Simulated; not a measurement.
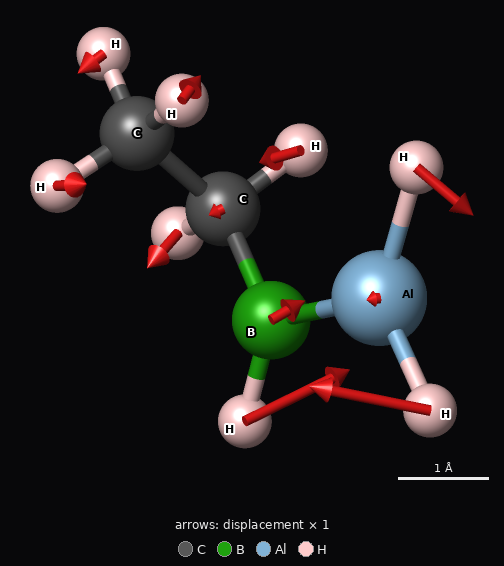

A relaxation of C$_{2}$H$_{8}$AlB. The starting structure is drawn; red arrows show the displacements, at their true length. The two geometries are superimposed by the best rigid fit.

The picture is a ball-and-stick view, seen from a free direction.

The start comes from PBE-D4/def2-SVP.

Computed with RKS PBE0-D4/def2-TZVP. Set-up: force threshold 0.005 eV/Å; at most 150 steps.

Which element moves most?

Hydrogen: up to 1.43 Å, against 0.47 Å for boron.

What happened in the run?

The largest moves after the best rigid fit, 1.43 Å, are those of H atoms. By element the largest moves are H 1.43 Å, B 0.47 Å, C 0.18 Å, Al 0.16 Å. Some distances before and after: Al–B 2.179 → 2.131 Å, C–C 1.549 → 1.523 Å, B–H 1.225 → 1.207 Å, Al–H 1.614 → 1.597 Å. Bond angles that change, for instance: C–C–B 110.3° → 118.8°, B–C–H 108.4° → 103.4°, B–C–H 113.6° → 109.0°. Among other motions, groups turn about Al–B by about 90°, B–C by about 55°. The energy falls by 0.248 eV in 29 geometry steps. Largest force component: 0.44 eV/Å at the start, 0.0035 eV/Å at the end.

Run time: the PBE0-D4/def2-TZVP relaxation behind this (12 atoms in its input) took 2.3 min of wall time on 2 threads of Arm Neoverse V1. The command was `dft run in.yaml --threads 2 --pin off --events-out ev --progress --plain --max-ram 4352MiB`. The host was shared, and the program was a development build.
